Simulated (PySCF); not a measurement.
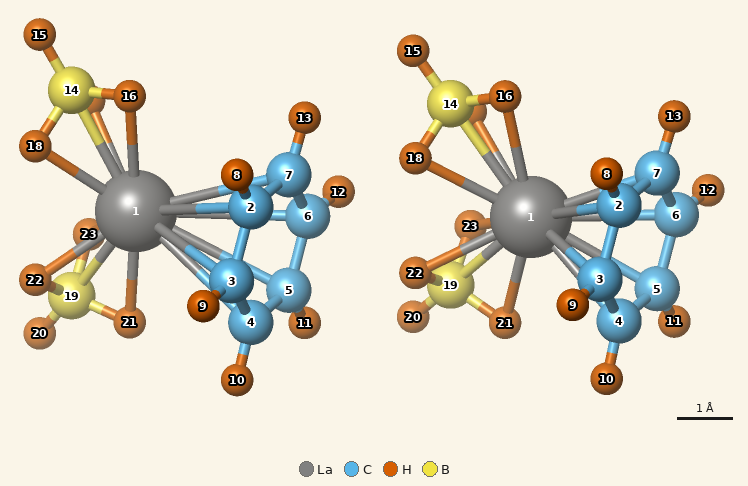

Two geometries of C₆H₁₄B₂La (charge +1), drawn at one scale. One is the start of a relaxation, the other its converged end. Style: ball-and-stick. Shown at a tilt.

Computed with PySCF 2.14.0, RKS B3LYP, La lcecp-1-SVP with ECP46, C def2-SVP, H def2-SVP, B def2-SVP; non-relativistic Hamiltonian with scalar-relativistic core potentials; density fitting. Settings: symmetry kept (C2v).

Q: Which one is relaxed?

A: The left one is the relaxed one. The largest move after the best rigid fit is that of the La atom, 0.45 Å. Largest moves by element: La 0.45 Å, H 0.35 Å, B 0.28 Å, C 0.12 Å. Some distances before and after: C–La 2.680 → 3.175 Å, H–La 2.453 → 2.333 Å, H–La 2.453 → 2.392 Å, B–H 1.250 → 1.264 Å. Bond angles that change, for instance: La–C–H 124.4° → 117.6°, H–B–H 109.5° → 103.3°, La–B–H 70.6° → 65.1°. Over 17 geometry steps the energy falls by 1.551 eV. The largest force component goes from 6.9 to 0.0089 eV/Å. The run took 3.8 min on 4 threads of Arm Neoverse V2 (shared host), peak memory 3.2 GiB.
